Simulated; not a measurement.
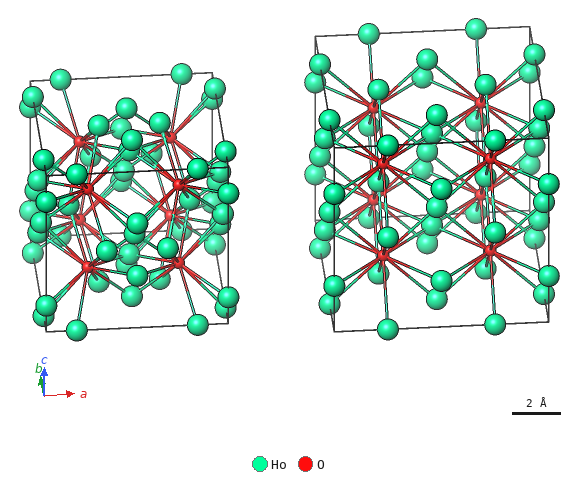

Two geometries of solid Ho₃O (a generated structure, set up in Fm-3m) (coarse preliminary run), drawn at one scale. One is the start of a relaxation, the other its converged end. A ball-and-stick model of the conventional cell (4 times the calculation's cell), seen from a free direction. Lengths and directions refer to the drawn axes.

All numbers below come from DFT PBE, scalar-relativistic, plane waves, PAW; 4f electrons in the core of a trivalent norm-conserving potential. Set-up: plane-wave cutoff 690 eV; k-point mesh 4 × 4 × 4; occupations gaussian; smearing width 0.1 eV; no spin polarisation; cell and atoms relaxed; force threshold 0.04 eV/Å; at most 70 steps.

Q: Which of the two is the end point?

A: The right one is the relaxed one. The largest moves relative to the cell, 0.75 Å, are those of Ho atoms. O stays in place. The volume changes by +63.5 %, with a = b = c 7.755 → 9.136 Å (+17.8 %). Some distances before and after: Ho–Ho 2.601 → 4.568 Å, Ho–Ho 1.839 → 3.230 Å, Ho–O 2.815 → 3.230 Å, Ho–Ho 3.645 → 3.230 Å. The space group (tolerance 0.01 Å) goes from Fm-3m (No. 225) to Pm-3m (No. 221). The energy falls by 12787 meV per atom in 8 accepted moves (10 points after the start). Largest force component: 93 eV/Å at the start, under 0.0001 eV/Å at the end. Pressure: 320.26 GPa at the start and 0.06 GPa at the end. At 2 points the geometry stayed and the basis and grid were re-selected for the new cell (energy shift of 33.4 meV per atom at most each time). Cost: 3.1 min on 1 thread of Intel(R) Xeon(R) Processor @ 2.50GHz (Skylake/Cascade Lake), with other jobs on the host, peak memory 0.61 GiB.
